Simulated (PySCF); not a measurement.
# Single-point calculation, with input and output: AlH5S

System: AlH5S (Al(H2S)H3).
Method: MP2/STO-6G, UHF (PySCF 2.14.0).

A bond length was changed on purpose from its optimised value.

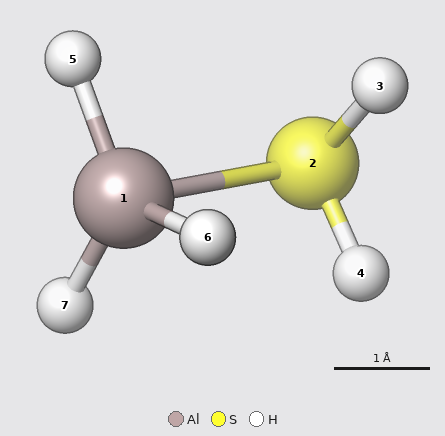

Fig. 1: The structure (ball-and-stick view, seen at a tilt; atoms are numbered from 1 in the order of the input). Sticks mark near contacts. Bond lengths as drawn: Al–H 1.56 to 1.58 Å, Al–S 2.47 Å and H–S 1.33 to 1.60 Å.

**The input (run.py)**
```python
from pyscf import gto, mp

system = gto.M(
    atom='''
Al     0.108960    -0.903926    -1.921593
S      0.150590    -0.960561     2.746976
H      0.968674     1.946664     2.806772
H     -2.300970    -0.391281     2.780027
H      3.042476    -0.838201    -2.256169
H     -1.395149     1.668426    -1.987109
H     -1.392541    -3.427901    -2.228673
''',
    spin=0,
    verbose=3,
    basis='sto-6g',
    unit='bohr',
    max_memory=1860,
    charge=0,
)

mf = system.UHF()
mf.conv_tol = 1e-10
mf.kernel()
if not mf.converged:
    mf = mf.newton().run(mf.mo_coeff, mf.mo_occ)
for _ in range(3):
    mo, _, stable, _ = mf.stability(return_status=True)
    if stable:
        break
    mf.kernel(mf.make_rdm1(mo, mf.mo_occ))

pt = mp.MP2(mf, frozen=10).run()
e_tot = pt.e_tot
print(f'total energy: {e_tot:.8f} hartree')
```

Hardware: 1 thread of Arm Neoverse V2, 24 GiB of memory available, shared host.

Launch command:
```bash
OMP_NUM_THREADS=1 python run.py
```

**Output**
```
converged SCF energy = -639.995888456976  <S^2> = 9.5390362e-12  2S+1 = 1
<class 'pyscf.scf.uhf.UHF'> wavefunction is stable in the internal stability analysis
E(UMP2) = -640.070741927234  E_corr = -0.0748534702577031
E(SCS-UMP2) = -640.083593178097  E_corr = -0.0877047211212311
total energy: -640.07074193 hartree
```

**Key numbers**

```csv
quantity,value
outcome,converged
total energy,−640.070742 hartree
SCF energy,−639.995888 hartree
correlation energy,−0.074853 hartree
basis functions,23
HOMO of the SCF reference,−8.44 eV
LUMO of the SCF reference,7.43 eV
wall time,0.95 s
peak memory,0.12 GiB
```
